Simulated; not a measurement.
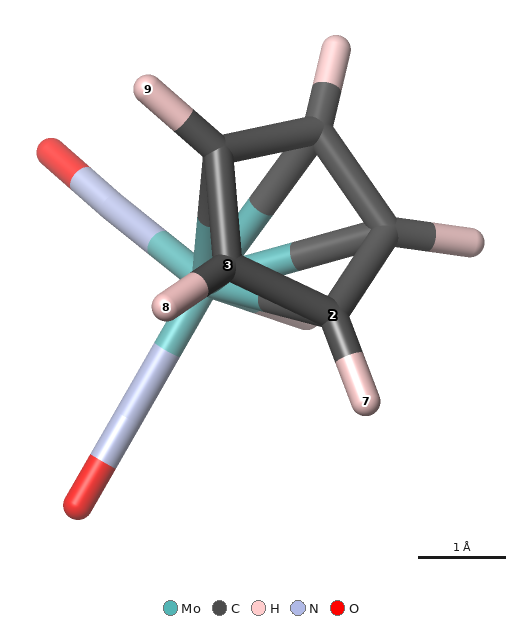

The structure as given in the input (stick view, seen at a tilt; atoms are numbered from 1 in the order of the input). Sticks mark near contacts. Bond lengths as drawn: C–C 1.42 to 1.43 Å, C–H 1.09 Å, C–Mo 2.35 to 2.39 Å, H–Mo 1.69 Å, Mo–N 1.81 Å and N–O 1.16 Å.

## C$_{5}$H$_{6}$MoN$_{2}$O$_{2}$: single-point calculation

System: C$_{5}$H$_{6}$MoN$_{2}$O$_{2}$ (MoCp(NO)2H).
Method: UKS wB97X-V/def2-TZVP.

The geometry comes from this level: PBE0-D4/def2-SVP.

**The input**
```yaml
crystal:
  periodic: [true, true, true]
  atoms:
    - {symbol: Mo, position_ang: [0.014713, 0.018136, -0.875232]}
    - {symbol: C, position_ang: [-1.273535, 0.084849, 1.120042]}
    - {symbol: C, position_ang: [-0.237755, 1.057961, 1.221887]}
    - {symbol: C, position_ang: [1.007563, 0.373918, 1.229422]}
    - {symbol: C, position_ang: [0.742529, -1.022927, 1.132901]}
    - {symbol: C, position_ang: [-0.664754, -1.196875, 1.064646]}
    - {symbol: H, position_ang: [-2.343829, 0.286321, 1.096609]}
    - {symbol: H, position_ang: [-0.377290, 2.135870, 1.295528]}
    - {symbol: H, position_ang: [1.991409, 0.834685, 1.310091]}
    - {symbol: H, position_ang: [1.487027, -1.818087, 1.121061]}
    - {symbol: H, position_ang: [-1.187142, -2.148486, 0.987937]}
    - {symbol: N, position_ang: [1.445101, -0.132547, -1.976336]}
    - {symbol: O, position_ang: [2.411345, -0.212255, -2.615269]}
    - {symbol: N, position_ang: [-0.849803, 1.155728, -1.988629]}
    - {symbol: O, position_ang: [-1.414739, 1.936867, -2.635811]}
    - {symbol: H, position_ang: [-0.750832, -1.353171, -1.488857]}
basis:
  gaussian: {orbitals: def2-TZVP}
magnetization: {spin_polarized: true, initial_magnetization: 0}
hamiltonian: {xc: {name: wB97X-V}}
scf: {omitted_lower_state_checks: [starts]}
output: {forces: true}
```

Run on 4 threads of Arm Neoverse V2, 23 GiB of memory available, shared host.

Command:
```bash
dft run in.yaml --threads 4 --pin off --events-out ev --progress --plain --max-ram 4787MiB
```

**Log**
```
Error: YAML parse error: error: line 2 column 3: crystal: missing field `lattice` (a structure is typed as `lattice` and `atoms`, a molecule's as `atoms` in Å alone, or read from a run's directory, `checkpoint`)
 --> <input>:2:3
  |
1 | crystal:
2 |   periodic: [true, true, true]
  |   ^ crystal: missing field `lattice` (a structure is typed as `lattice` and `atoms`, a molecule's as `atoms` in Å alone, or read from a run's directory, `checkpoint`)
3 |   atoms:
4 |     - {symbol: Mo, position_ang: [0.014713, 0.018136, -0.875232]}
  |
```

**Outcome**

```tsv
quantity	value
outcome	refused by the program
```

**What went wrong**

The input was spoiled on purpose: periodic. The program refused the input: “YAML parse error: error: line 2 column 3: crystal: missing field `lattice` (a structure is typed as `lattice` and `atoms`, a molecule's as `atoms` in Å alone, or read from a run's directory, `checkpoint`) --> <input>:2:3 | 1 | crystal: 2 | periodic: [true, true, true] | ^ crystal: missing field `lattice` (a structure …”

Time and hardware: the run behind this (16 atoms in its input) lasted 0.05 s of wall time on 4 threads of Arm Neoverse V2. The machine was shared, so the time is rough. The program was a development build.
